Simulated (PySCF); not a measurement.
**Si2H5O (charge −1): single-point calculation**

System: Si2H5O, charge −1.
Method: B2PLYP/def2-SVPD, RKS (PySCF 2.14.0).

The geometry is that of the parent species in another charge or spin state. The geometry comes from this level: PBE0-D4/def2-TZVP.

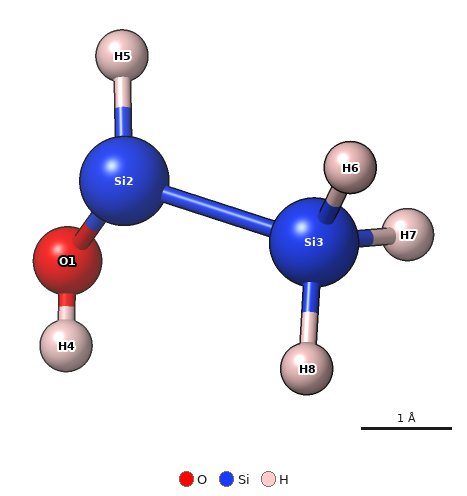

*The structure (ball-and-stick view, seen at a tilt; atoms are numbered from 1 in the order of the input).*

## Results in brief

```tsv
quantity	value
outcome	converged
total energy	−656.663242 hartree
SCF energy	−656.520832 hartree
basis functions	111
HOMO	0.48 eV
LUMO	4.83 eV
hardware	1 thread of Intel Xeon @ 2.70GHz, 189 GiB of memory available, shared host
wall time	26 s
peak memory	0.59 GiB
```

## Notes

Also noted for this run: dipole of an ion depends on the origin.

## Input file (job.py)
```python
from pyscf import gto, dft, mp

system = gto.M(
    atom='''
O   -0.929000   0.938400  -1.717100
Si   0.090400   1.134000  -0.425000
Si   0.314200  -0.774200   0.917600
H   -1.805900   0.598400  -1.530300
H    1.378700   1.582300  -1.024400
H    1.190000  -0.426800   2.069000
H    0.883900  -1.960400   0.216700
H   -1.030200  -1.148700   1.437600
''',
    max_memory=1860,
    charge=-1,
    basis='def2-svpd',
    verbose=3,
)

calc0 = dft.RKS(system, xc='0.53*HF + 0.47*B88, 0.73*LYP')
calc0.conv_tol = 1e-10
calc0.grids.level = 5
calc0.kernel()
if not calc0.converged:
    calc0 = calc0.newton().run(calc0.mo_coeff, calc0.mo_occ)

pt = mp.MP2(calc0, frozen=11).run()
e_final = calc0.e_tot + 0.27 * pt.e_corr
print('PT2 part  %.8f' % (0.27 * pt.e_corr))
print('E(%s) = %.9f' % ('B2PLYP', e_final))
```

Launched with:
```bash
OMP_NUM_THREADS=1 python job.py
```

## What the program printed
```
converged SCF energy = -656.520832138166
E(RMP2) = -657.04827427179  E_corr = -0.527442133624033
E(SCS-RMP2) = -657.051357942656  E_corr = -0.530525804489832
PT2 part  -0.14240938
E(B2PLYP) = -656.663241514
```

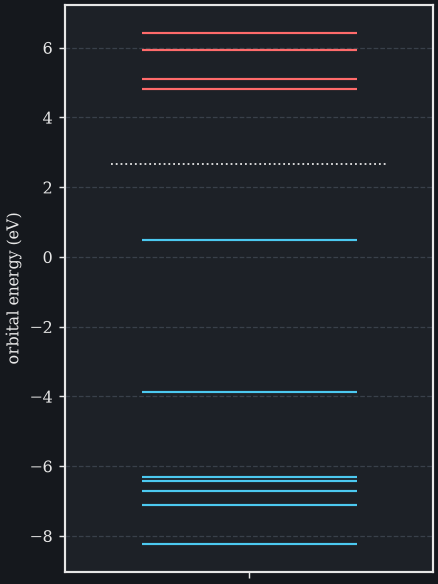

*Orbital energies near the frontier; the dotted line parts filled from empty levels, and levels within 0.02 eV of each other stand side by side.*

Highest filled 0.48 eV, lowest empty 4.83 eV, 4.35 eV apart.
